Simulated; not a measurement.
## Ligand exchange: MgH(OH) + C2H7BS → MgH(SH) + C2H7BO

Gas-phase species: MgH(OH), singlet; C2H7BS `CCBS`, singlet; MgH(SH), singlet; C2H7BO `CCBO`, singlet. The partners trade OH for SH: Mg–OH and B–SH bonds give way to Mg–SH and B–OH.

Shapes, held fixed at every level: PBE0-D4/def2-TZVP. Flexible molecules stand in one conformer, not always the lowest. Programs: an electronic-structure code. The zero-point and thermal change to 298 K, harmonic and unscaled (PBE0-D4/def2-TZVP), is +2.2 kJ/mol.

```tsv
level	kind	ΔH(298 K) (kJ/mol)	less CCSD(T)/def2-TZVPP
HF/def2-TZVPP	Hartree–Fock	-72.9	-16.6
PBE0-D4/def2-TZVPP	global hybrid	-58.0	-1.7
wB97M-V/def2-TZVPP	range-separated hybrid	-57.6	-1.3
B2PLYP/def2-TZVPP	double hybrid	-55.0	+1.3
CCSD/def2-SVP	coupled cluster or CI	-60.9	-4.6
CCSD/def2-TZVPP	coupled cluster or CI	-58.0	-1.7
CCSD(T)/def2-TZVPP	coupled cluster or CI	-56.3	0.0
```

The highest level, CCSD(T)/def2-TZVPP, gives ΔH(298 K) = -56.3 kJ/mol; the levels span -72.9 to -55.0. The column of differences is taken from that level and isn't an error. No measured value is set beside it here. Outer-core shells of Mg are correlated, in sets that cover them unevenly. Sets without diffuse functions underbind ionic bonds of s-block metals.

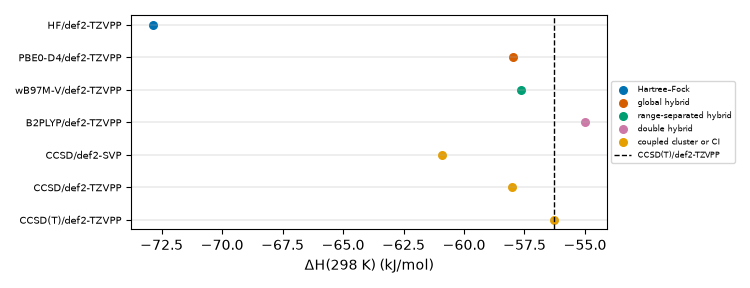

The values of the table, level by level.

Timing: 24 timed runs behind this (inputs of 4 to 11 atoms) needed 0.25 s to 4.3 min of wall time each (median 4.3 s), on 2 to 4 threads of Arm Neoverse V1 (where recorded), plus one NVIDIA H100 GPU for one of the runs. Some hosts and some GPUs were shared with other jobs. The program was a development build.
